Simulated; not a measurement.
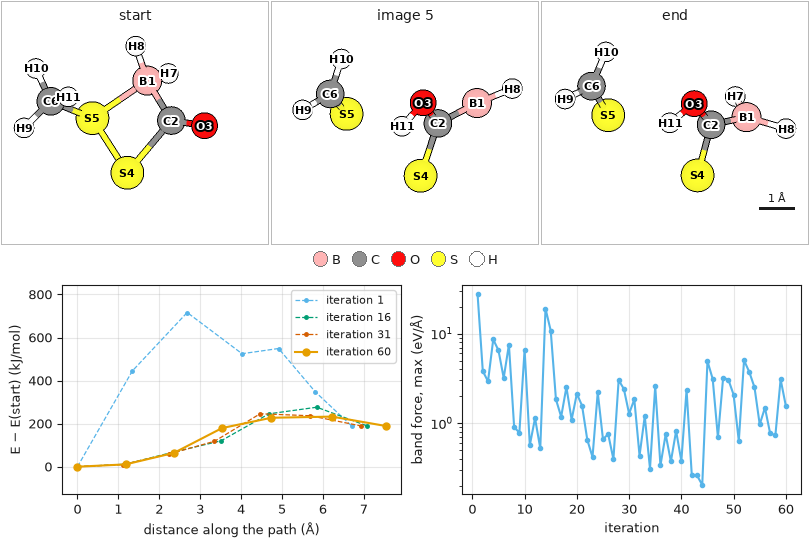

NEB run on C$_{2}$H$_{5}$BOS$_{2}$. Images are numbered from 0 (start) to 6 (end). The plot follows the band through its iterations. Style: ball-and-stick. Shown at a tilt.

Method: RKS PBE-D4/def2-SVP. Settings: 5 movable images; climbing image; force threshold 0.03 eV/Å; iteration limit 60; starting path through a guess of the saddle point.

**Judge this run.**

The result isn't final. The band hadn't converged when the run stopped after 60 iterations. The largest component of the band force went from 27 to 1.6 eV/Å. The barrier read from it is provisional, though the highest image hardly moved in the last two iterations. The first iteration put the highest image at 716.1 kJ/mol. The energy climbs by 232.7 kJ/mol to image 5 and then falls by 43.4 kJ/mol, so the end point sits at +189.2 kJ/mol.

Cost: 4 min on 2 threads of AMD EPYC 9R45 (Zen 5), on a shared host, peak memory 0.18 GiB.
